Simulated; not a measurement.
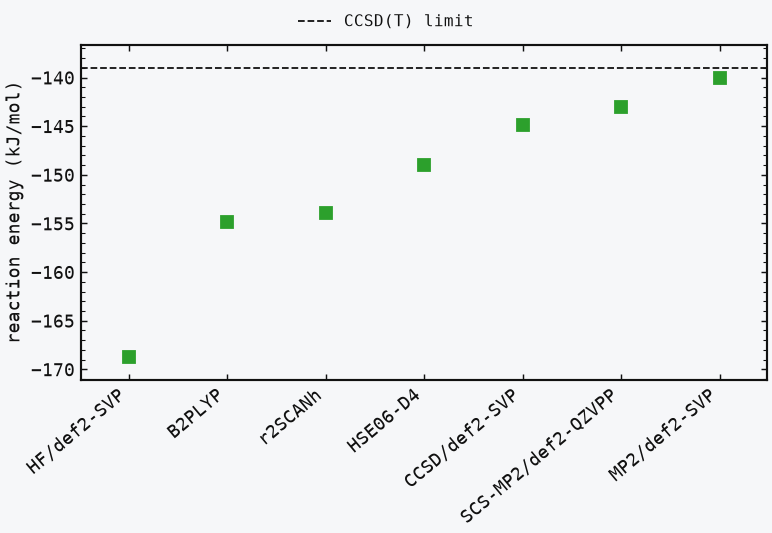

Electronic reaction energy of C₃H₈Ge (C[CH](C)[GeH]) [singlet] + HCl (Cl) → GeHCl ([Cl][GeH]) [singlet] + C₃H₈ (CCC) (SMILES in brackets) at several levels (functionals in def2-TZVPP unless a basis is named), isolated molecules at PBE0-D4 triple-zeta geometries, minima by their frequencies, no zero-point or thermal terms. The line is frozen-core CCSD(T) at the basis limit (MP2 extrapolated from triple and quadruple zeta, plus CCSD(T) less MP2 in a smaller set). B2PLYP holds a correlation term that converges slowly with the basis, so part of the distance to the limit is basis error. No dispersion term is added to B2PLYP and r2SCANh. The distance of HF/def2-SVP, CCSD/def2-SVP, SCS-MP2/def2-QZVPP and MP2/def2-SVP to the limit includes basis error.

**What range do the values span, the line included?**

From −168.7 kJ/mol (HF/def2-SVP) to −139.0 kJ/mol (CCSD(T) limit).

**Which level comes closest to the line (CCSD(T) limit), and which misses most?**

Closest MP2/def2-SVP (−140.1 kJ/mol), against −139.0 kJ/mol; farthest HF/def2-SVP (−168.7 kJ/mol).

Caveats: no scalar relativity up to krypton; outer-core shells are correlated without core-valence functions, which makes the correlated values less sure.
